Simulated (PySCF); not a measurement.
## Electronic structure of C2H8AlNO (SMILES C[NH][AlH][O]C) in real space

```tsv
atom	x (Å)	y (Å)	z (Å)
C	-2.6732	-0.3872	-0.4877
N	-1.2218	-0.4948	-0.5181
Al	-0.0531	0.5102	0.3899
O	1.5835	0.3468	0.3135
C	2.9714	0.2047	0.2487
H	-2.9461	0.4286	0.1812
H	-3.0835	-0.1685	-1.4789
H	-3.1407	-1.3056	-0.1171
H	-0.9314	-1.2423	-1.1414
H	-0.5431	1.6070	1.3124
H	3.4511	1.1800	0.3608
H	3.2639	-0.2238	-0.7131
H	3.3188	-0.4545	1.0485
```

Geometry: GFN2-xTB.

All numbers below come from PBE0/pcSseg-1, SCF density, gas phase, non-relativistic in PySCF 2.14.0.

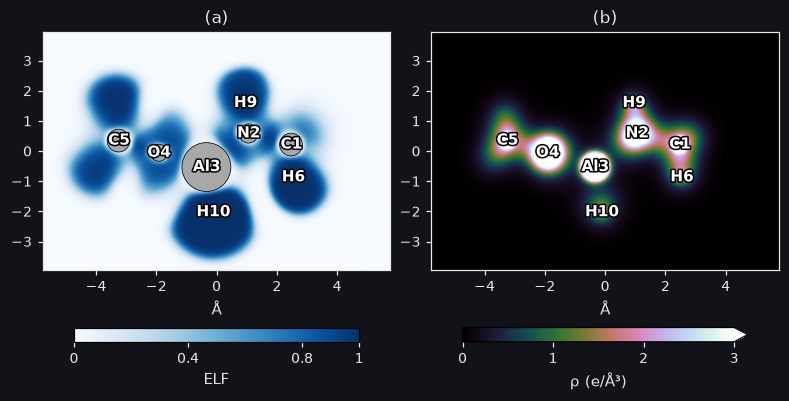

Figure 1. (a) ELF; (b) electron density on the plane of atoms N2, Al3 and O4. Grey discs cover the atomic cores in the ELF map.

Question: Read the bonding off the picture.

Answer:
- The plane passes through C, N, Al, O and H nuclei.
- C–O (1.40 Å): ρ at the midpoint is about 2 e/Å³, with its minimum of 1.7 e/Å³ about 0.5 Å from C; the ELF peaks at about 0.90 between the atoms (a polar covalent bond).
- C–N (1.46 Å): ρ is about 1.9 e/Å³ halfway; the ELF peaks at about 0.90 between the atoms; localised, covalent bonding.
- Al–O (1.65 Å): ρ at the midpoint is about 0.85 e/Å³; the ELF peaks at about 0.80 in the valence shell of O, 0.6 Å from its nucleus, and is about 0.25 at the midpoint.
- Al–N (1.79 Å): ρ is about 0.82 e/Å³ halfway; the ELF peaks at about 0.90 in the valence shell of N, 0.7 Å from its nucleus, and is about 0.65 at the midpoint.
- N–H (1.02 Å): the density is about 2.8 e/Å³ at the midpoint; the ELF climbs to about 1 towards the hydrogen, as it does in any bond to H: a covalent bond by its length.
- The ELF also peaks beside O4, away from the bonds: lone-pair regions.

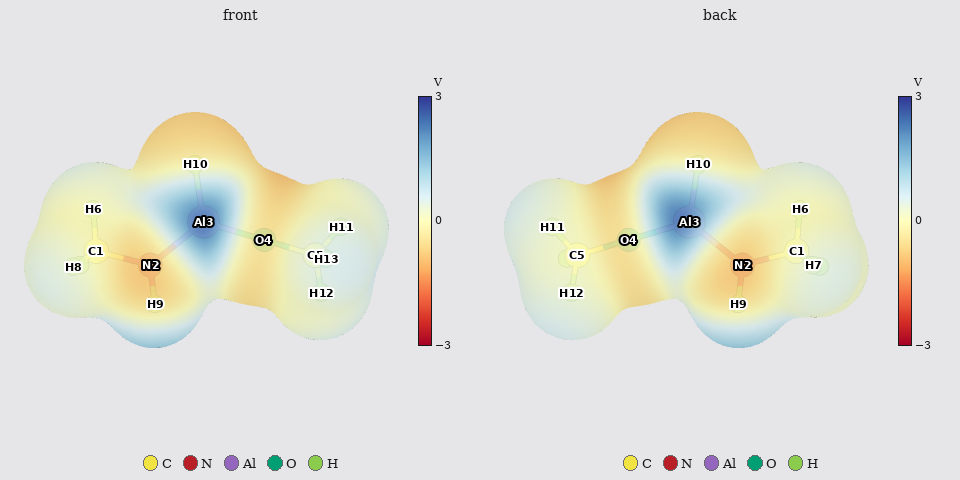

Figure 2. The molecular electrostatic potential painted on the density surface at 0.002 e/bohr³, seen from the front and from behind; the colour scale runs from red (negative) to blue (positive).

Question: Where is the surface potential most negative and most positive?

Answer: The most negative region (about −0.8 V, or −18 kcal/mol for a unit charge) lies over O4, the most positive (about +2.1 V, or +48 kcal/mol for a unit charge) over Al3.

The PBE0/pcSseg-1 NMR shielding run behind this (13 atoms in its input) took 14 s of wall time on one thread of Arm Neoverse V1, with a peak memory of 0.62 GiB. The host was shared with other jobs.
